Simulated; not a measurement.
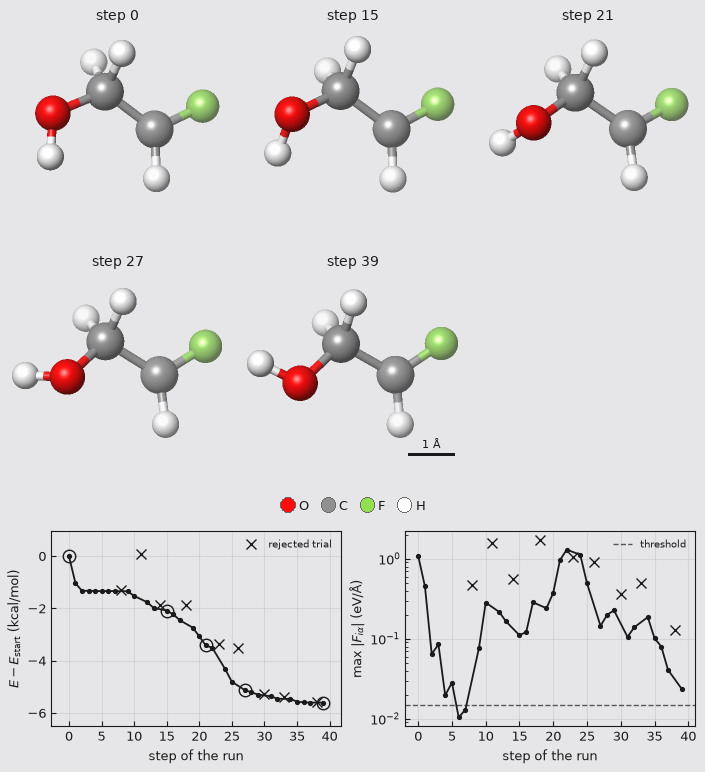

Frames of a relaxation of C2H4FO (charge +1), marked on the history of the run. Style: ball-and-stick. Shown at a tilt.

The run was meant to prepare an end point of a later path (torsion) calculation, from a guessed geometry; whether the relaxed structure still is that end point isn't judged here.

All numbers below come from RKS PBE-D4/6-31G*.

The input:
```yaml
crystal:
  periodic: [false, false, false]
  atoms:
    - { symbol: O, position_ang: [-0.26377, 1.34182, -0.69675] }
    - { symbol: C, position_ang: [0.37255, 0.35521, -0.0316] }
    - { symbol: C, position_ang: [-0.24954, -0.87074, 0.31014] }
    - { symbol: F, position_ang: [0.41018, -1.77013, 0.93888] }
    - { symbol: H, position_ang: [-1.18408, 1.17414, -0.95144] }
    - { symbol: H, position_ang: [0.84834, 0.78687, 0.89478] }
    - { symbol: H, position_ang: [1.34883, 0.13301, -0.54889] }
    - { symbol: H, position_ang: [-1.28251, -1.15018, 0.08487] }
total_charge: 1
basis:
  gaussian: { orbitals: "6-31G*" }
hamiltonian:
  xc: pbe
  dispersion: d4
relax:
  f_tol: 0.015
  max_steps: 40
output:
  orbitals: {}
```

Launched with:
```bash
dft run input.yaml --threads 1 --pin off --max-ram 2048MiB --backend cpu --events-out ev --progress --plain --runs-dir out
```

What happens along the run?

The relaxation stopped without meeting its thresholds, so the last structure isn't shown to be converged. It used up its limit of 40 steps. After 30 accepted moves (39 points after the start) the energy has fallen by 5.60 kcal/mol. The largest force component goes from 1.1 to 0.024 eV/Å. The line search rejected the trial steps at points 8, 11, 14, 18, 23, 26, 30, 33 and more of the run, counted from 0. The forces were under the threshold at step 6 (counted from 0), but the run went on from there. H5 moves most after the best rigid fit: 1.03 Å. Largest moves by element: H 1.03 Å, O 0.60 Å, F 0.23 Å, C 0.15 Å. Some distances before and after: C2–C3 1.417 → 1.453 Å, O1–C2 1.349 → 1.376 Å, O1–H5 0.970 → 0.981 Å, C3–H8 1.094 → 1.104 Å. Among the angles between lasting bonds that change: O1–C2–C3 123.0° → 112.2°, C3–C2–H7 108.7° → 99.9°, O1–C2–H6 108.9° → 116.7°. The run took 60 s on 1 thread of Arm Neoverse V2, with other jobs on the host, peak memory 0.14 GiB. From step 0 to 15: H5 moves most (0.31 Å), energy −2.08 kcal/mol. From step 15 to 21: H5 moves most (0.35 Å), energy −1.33 kcal/mol. From step 21 to 27: H5 moves most (0.37 Å), energy −1.71 kcal/mol. From step 27 to 39: H5 moves most (0.36 Å), energy −0.48 kcal/mol.

```tsv
step	E − E(0), kcal/mol	largest force component, eV/Å	note
0	0.00	1.0868	
1	-1.04	0.4521	
2	-1.32	0.0646	
3	-1.33	0.0850	
4	-1.33	0.0197	
5	-1.33	0.0284	
6	-1.33	0.0104	
7	-1.34	0.0131	
8	-1.31	0.4659	rejected
9	-1.34	0.0767	
10	-1.52	0.2839	
12	-1.76	0.2167	
13	-1.98	0.1652	
15	-2.08	0.1107	
16	-2.22	0.1217	
18	-1.88	1.7357	rejected
19	-2.73	0.2409	
21	-3.41	0.9652	
22	-3.50	1.3000	
24	-4.33	1.1248	
25	-4.80	0.4949	
27	-5.12	0.1453	
28	-5.21	0.2000	
30	-5.28	0.3584	rejected
31	-5.36	0.1057	
33	-5.39	0.4932	rejected
34	-5.46	0.1867	
36	-5.59	0.0801	
37	-5.60	0.0408	
39	-5.60	0.0239
```
